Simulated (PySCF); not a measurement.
# What a change does: excited-state calculation on CH9AsGaN

System: CH9AsGaN, SMILES C[NH][GaH2-][AsH3+].
Method of run 1: TDDFT HF/def2-SVPD, vertical, gas phase, core orbitals frozen in the response (PySCF 2.14.0).

The geometry comes from this level: PBE0-D3(BJ)/def2-SVP. Text and figures count atoms from 1; the logs count them from 0 in places.

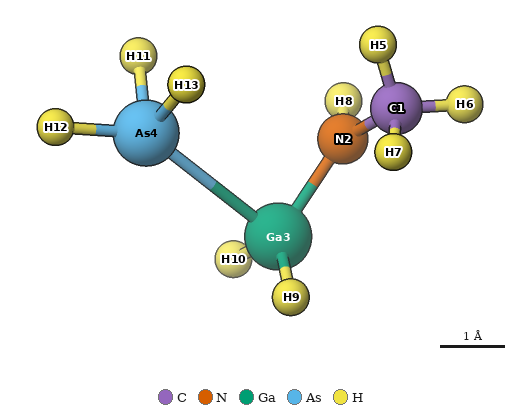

**Figure 1.** The structure (ball-and-stick view, seen at a tilt; atoms are numbered from 1 in the order of the input). Sticks mark near contacts.

## The input, run 1
```
{"job": {"kind": "uv", "xc": "HF", "basis": "def2-SVPD", "ip": true}, "charge": 0, "multiplicity": 1}
C     -1.709625     0.838658    -0.513332
N     -1.115310    -0.283355     0.162141
Ga    -0.088663    -1.618726    -0.577927
As     2.136852     0.074640    -0.003794
H     -1.368489     1.818285    -0.122659
H     -2.816078     0.842290    -0.461571
H     -1.447201     0.816313    -1.583311
H     -1.326450    -0.314425     1.153404
H      0.021756    -1.598439    -2.141214
H      0.300310    -2.803861     0.369597
H      2.016613     0.459090     1.457384
H      3.642066     0.306899    -0.081339
H      1.760355     1.445854    -0.528928
```

The first line tells a small driver script what to run in PySCF; the rest is the geometry in Å.

Command:
```bash
OMP_NUM_THREADS=1 python <driver script> task.json out
```

Hardware: 1 CPU thread, shared host.

## Output (run 1)
```
final grid: 96912 points
cycle   1  E = -4254.3368702070  dE = -1.326e+00  |g| = 3.881e-01  |ddm| = 4.567e+00
cycle   2  E = -4254.3852309918  dE = -4.836e-02  |g| = 1.779e-01  |ddm| = 8.990e-01
cycle   3  E = -4254.3918714116  dE = -6.640e-03  |g| = 6.281e-02  |ddm| = 3.389e-01
cycle   4  E = -4254.3930900677  dE = -1.219e-03  |g| = 1.004e-02  |ddm| = 1.648e-01
cycle   5  E = -4254.3931332460  dE = -4.318e-05  |g| = 3.352e-03  |ddm| = 2.943e-02
cycle   6  E = -4254.3931386367  dE = -5.391e-06  |g| = 8.309e-04  |ddm| = 9.445e-03
cycle   7  E = -4254.3931390720  dE = -4.352e-07  |g| = 2.297e-04  |ddm| = 3.278e-03
cycle   8  E = -4254.3931391006  dE = -2.862e-08  |g| = 7.167e-05  |ddm| = 6.813e-04
cycle   9  E = -4254.3931391028  dE = -2.236e-09  |g| = 1.897e-05  |ddm| = 2.116e-04
cycle  10  E = -4254.3931391030  dE = -2.128e-10  |g| = 6.808e-06  |ddm| = 5.292e-05
converged SCF energy = -4254.3931391030

Static polarisability (au): isotropic 82.968, principal 73.834 82.404 92.665

Singlet excitations
state   eV       nm        f      main configurations
  1   6.5438    189.5   0.01704   H->L+2 0.45, H->L 0.24
  2   6.9992    177.1   0.14632   H->L+1 0.74
  3   7.1357    173.8   0.14917   H->L 0.37, H->L+2 0.12, H->L+5 0.12
  4   7.3483    168.7   0.03602   H->L+3 0.52, H-1->L+3 0.27
  5   7.9404    156.1   0.01499   H-2->L+1 0.43, H-2->L 0.11, H-2->L+6 0.10
  6   7.9929    155.1   0.08316   H->L+7 0.24, H->L+5 0.12, H->L+4 0.11
  7   8.1123    152.8   0.19649   H->L+6 0.33, H->L+5 0.24, H-1->L+1 0.17
  8   8.2916    149.5   0.06450   H->L 0.17, H-1->L+2 0.13, H-1->L+4 0.13
  9   8.4922    146.0   0.11537   H->L+4 0.31, H->L+7 0.23, H-1->L+1 0.09
 10   8.6889    142.7   0.19279   H-1->L+1 0.16, H->L+9 0.14, H->L+11 0.09

Triplet excitations (Tamm-Dancoff, eV): 5.6943 5.9706 6.0599 6.4370
Vertical ionisation energy (delta-SCF) = 6.8681 eV
```

The input of run 2 differs as follows (lines with − go, lines with + come):
```diff
-"xc": "HF"
+"xc": "LDA"
```

What does this change do to the results?

The total energies belong to different methods, so their difference says nothing on which is more stable or more accurate. The HOMO goes from −9.27 to −5.15 eV. The LUMO goes from 1.83 to −1.24 eV. The dipole moment goes from 2.23 to 2.09 D. The lowest excitation goes from 6.54 to 4.21 eV. The strongest computed line goes from 8.11 to 4.67 eV (the strongest in each run, whichever transition that is). The method changes from HF to LDA. Exact exchange removes part of the self-interaction error of semilocal functionals, which pushes filled and empty levels apart. The SCF takes 13 iterations against 10.

## Output (run 2)
```
coarse grid: 47296 points
cycle   1  E = -4251.0956375392  dE = -1.199e+00  |g| = 9.398e-01  |ddm| = 5.056e+00
cycle   2  E = -4250.3479707933  dE =  7.477e-01  |g| = 1.961e+00  |ddm| = 3.484e+00
cycle   3  E = -4251.1426392859  dE = -7.947e-01  |g| = 5.750e-01  |ddm| = 3.037e+00
cycle   4  E = -4251.2215576275  dE = -7.892e-02  |g| = 7.591e-02  |ddm| = 5.923e-01
cycle   5  E = -4251.2226366426  dE = -1.079e-03  |g| = 4.880e-02  |ddm| = 2.626e-01
cycle   6  E = -4251.2231234790  dE = -4.868e-04  |g| = 9.869e-03  |ddm| = 1.034e-01
cycle   7  E = -4251.2231559811  dE = -3.250e-05  |g| = 3.060e-03  |ddm| = 1.861e-02
cycle   8  E = -4251.2231585838  dE = -2.603e-06  |g| = 6.646e-04  |ddm| = 5.977e-03
final grid: 96912 points
cycle   9  E = -4251.2231156378  dE =  8.136e-08  |g| = 1.094e-03  |ddm| = 5.929e-03
cycle  10  E = -4251.2231146474  dE =  9.904e-07  |g| = 2.366e-03  |ddm| = 3.981e-03
cycle  11  E = -4251.2231158247  dE = -1.177e-06  |g| = 4.462e-04  |ddm| = 2.657e-03
cycle  12  E = -4251.2231158685  dE = -4.383e-08  |g| = 2.828e-05  |ddm| = 6.216e-04
cycle  13  E = -4251.2231158688  dE = -2.638e-10  |g| = 6.568e-06  |ddm| = 5.539e-05
converged SCF energy = -4251.2231158688

Static polarisability (au): isotropic 99.018, principal 82.860 97.268 116.925

Singlet excitations
state   eV       nm        f      main configurations
  1   4.2082    294.6   0.01763   H->L 0.54, H->L+1 0.45
  2   4.4591    278.0   0.00107   H->L+2 0.99
  3   4.6739    265.3   0.12707   H->L+1 0.47, H->L 0.40
  4   4.7536    260.8   0.04570   H->L+3 0.92
  5   5.5523    223.3   0.01077   H->L+4 0.94
  6   5.8136    213.3   0.00296   H-1->L 0.97
  7   5.8937    210.4   0.02467   H->L+6 0.96
  8   5.9212    209.4   0.01798   H->L+5 0.93
  9   6.1193    202.6   0.01295   H-1->L+1 0.99
 10   6.1385    202.0   0.00090   H->L+7 0.97

Triplet excitations (Tamm-Dancoff, eV): 3.7164 4.2557 4.3759 4.5812
Vertical ionisation energy (delta-SCF) = 8.1344 eV
Vertical electron affinity (delta-SCF) = -0.6511 eV
```

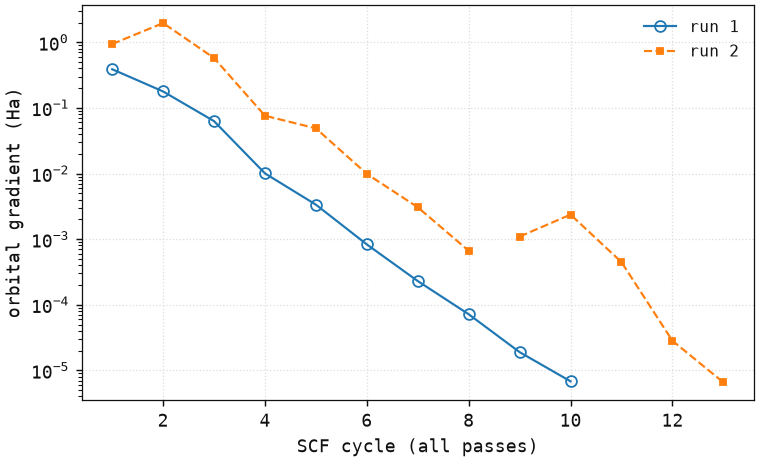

**Figure 2.** Convergence of the two runs: orbital gradient against the SCF cycle. A break in a curve parts two SCF passes (coarse and final grid). Run 1 takes 10 cycles in all, and run 2 takes 13.

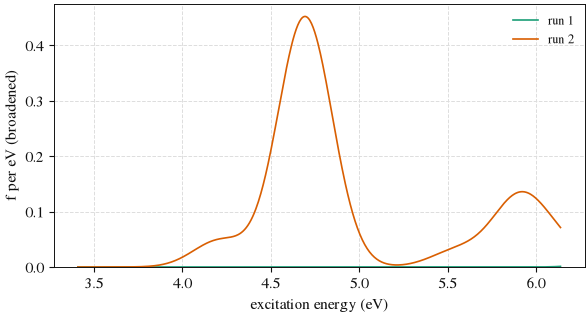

**Figure 3.** Absorption of the two runs from their computed states, each broadened by a Gaussian of 0.35 eV full width; the range ends where the shorter list of states ends.

## The two runs side by side

| quantity | run 1 | run 2 |
| --- | --- | --- |
| outcome | converged | converged |
| total energy (hartree) | −4254.393139 | −4251.223116 |
| HOMO (eV) | −9.27 | −5.15 |
| LUMO (eV) | 1.83 | −1.24 |
| dipole moment (D) | 2.23 | 2.09 |
| lowest excitation (eV) | 6.54 | 4.21 |
| SCF iterations | 10 | 13 |
| strongest computed line (eV) | 8.11 | 4.67 |
| basis functions | 188 | 188 |
| wall time (shared host) | 24 s | 88 s |

For both runs: Spin–orbit coupling is left out, which matters for the heavy atoms.

Hardware used for the timed runs behind this: one thread of Intel Xeon Platinum 8259CL. The machines were shared with other jobs.
